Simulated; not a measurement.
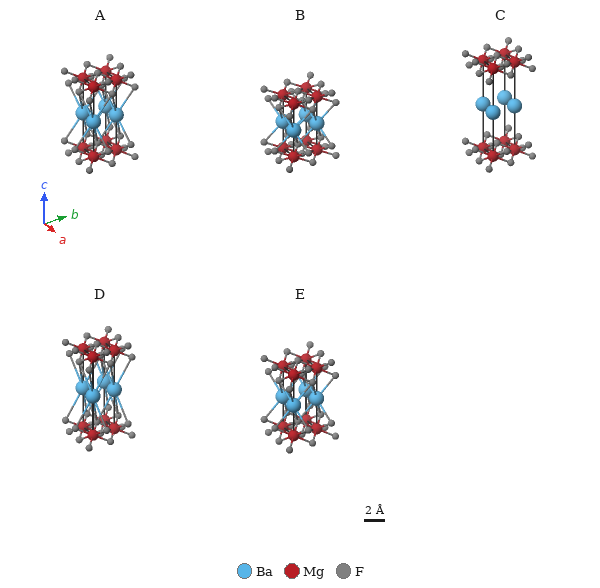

5 geometries from one relaxation of a crystal of BaMgF₂ (a generated structure, set up in P-3m1) (coarse preliminary run), in shuffled order. A ball-and-stick model of the cell of the calculation, seen slightly off an axis.

These are results of DFT PBE, scalar-relativistic, plane waves, PAW, not measurements. Set-up: plane-wave cutoff 420 eV; k-point mesh 6 × 6 × 4; occupations gaussian; smearing width 0.1 eV; no spin polarisation; cell and atoms relaxed; force threshold 0.04 eV/Å; at most 70 steps.

Order the frames from highest to lowest energy.

Answer. B, E, A, D, C. They are steps 0, 3, 9, 15, 25, at +1.312 eV per cell of the calculation, +0.568 eV per cell of the calculation, +0.279 eV per cell of the calculation, +0.110 eV per cell of the calculation relative to the last. After 19 accepted moves (25 points after the start) the energy has fallen by 1.312 eV per cell of the calculation. The largest force component goes from 0.46 to 0.003 eV/Å. The pressure goes from 8.47 to 0.11 GPa. The line search rejected the trial step at point 16 of the run. At 5 points the geometry stayed and the basis and grid were re-selected for the new cell (energy shift of 0.154 eV per cell of the calculation at most each time). The largest moves relative to the cell, 0.43 Å, are those of F atoms. Ba and Mg stay in place. The volume changes by +43.5 %, with a = b 3.582 → 3.337 Å (−6.8 %), c 5.689 → 9.405 Å (+65.3 %). Some distances before and after: Ba–Mg 2.845 → 4.703 Å, Ba–F 2.916 → 4.287 Å, Ba–Ba 3.582 → 3.337 Å, F–Mg 2.214 → 2.115 Å. Bonds break: Ba–F (2.92 → 4.29 Å). Among the angles between lasting bonds that change: Mg–F–Mg 108.0° → 104.2°, F–Mg–F 108.0° → 104.2°, F–Mg–F 72.0° → 75.8°. The space group stays P-3m1 (No. 164). The run took 79 s on 1 thread of Intel(R) Xeon(R) Platinum 8259CL CPU @ 2.50GHz (Skylake/Cascade Lake), on a shared host, peak memory 0.45 GiB.
